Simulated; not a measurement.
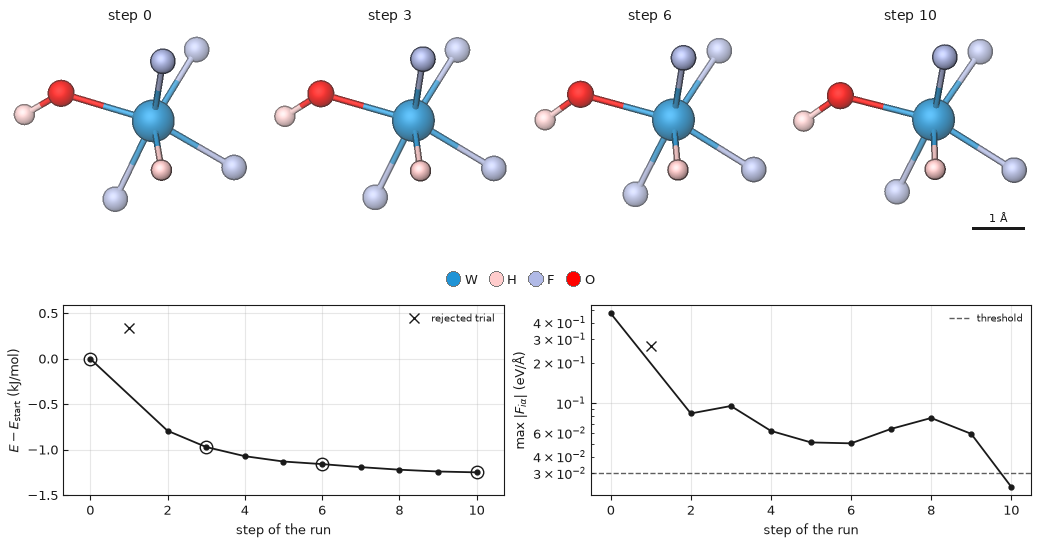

Frames of a relaxation of WH2OF4, marked on the history of the run. The picture is a ball-and-stick view, seen at a tilt.

The run prepares an end point of a later path (reaction) calculation, from a guessed geometry.

Theory: RKS PBE/def2-SVP. Set-up: no spin polarisation; force threshold 0.03 eV/Å; at most 50 steps.

Question: What happens along the run?

Answer: The largest move after the best rigid fit is that of an F atom, 0.29 Å. Largest moves by element: F 0.29 Å, H 0.21 Å, O 0.10 Å, W 0.03 Å. Among the contacts that change: F–W 1.861 → 1.874 Å. Among the angles between lasting bonds that change: F–W–F 123.9° → 114.8°, F–W–F 151.8° → 160.4°, H–W–O 106.5° → 98.2°. After 9 accepted moves (10 points after the start) the energy has fallen by 1.25 kJ/mol. Largest force component: 0.47 eV/Å at the start, 0.024 eV/Å at the end. The line search rejected the trial step at point 1 of the run. From step 0 to 3: an F atom moves most (0.06 Å), energy −0.97 kJ/mol. From step 3 to 6: an F atom moves most (0.11 Å), energy −0.19 kJ/mol. From step 6 to 10: an F atom moves most (0.12 Å), energy −0.09 kJ/mol.

```json
{"step": "0", "E − E(0), kJ/mol": "0.00", "largest force component, eV/Å": "0.4682", "note": ""}
{"step": "1", "E − E(0), kJ/mol": "0.34", "largest force component, eV/Å": "0.2655", "note": "rejected"}
{"step": "2", "E − E(0), kJ/mol": "-0.79", "largest force component, eV/Å": "0.0839", "note": ""}
{"step": "3", "E − E(0), kJ/mol": "-0.97", "largest force component, eV/Å": "0.0953", "note": ""}
{"step": "4", "E − E(0), kJ/mol": "-1.07", "largest force component, eV/Å": "0.0621", "note": ""}
{"step": "5", "E − E(0), kJ/mol": "-1.13", "largest force component, eV/Å": "0.0510", "note": ""}
{"step": "6", "E − E(0), kJ/mol": "-1.16", "largest force component, eV/Å": "0.0502", "note": ""}
{"step": "7", "E − E(0), kJ/mol": "-1.19", "largest force component, eV/Å": "0.0643", "note": ""}
{"step": "8", "E − E(0), kJ/mol": "-1.22", "largest force component, eV/Å": "0.0776", "note": ""}
{"step": "9", "E − E(0), kJ/mol": "-1.24", "largest force component, eV/Å": "0.0591", "note": ""}
{"step": "10", "E − E(0), kJ/mol": "-1.25", "largest force component, eV/Å": "0.0238", "note": ""}
```

A run of the PBE/def2-SVP relaxation behind this (8 atoms in its input) needed 29 s of wall time on 2 threads of Arm Neoverse V2, with a peak memory of 0.15 GiB. Launch command: `dft run input.yaml --threads 2 --pin off --max-ram 3072MiB --backend cpu --events-out ev --progress --plain --runs-dir out`. The host was shared, so the time is rough. The program was a development build.
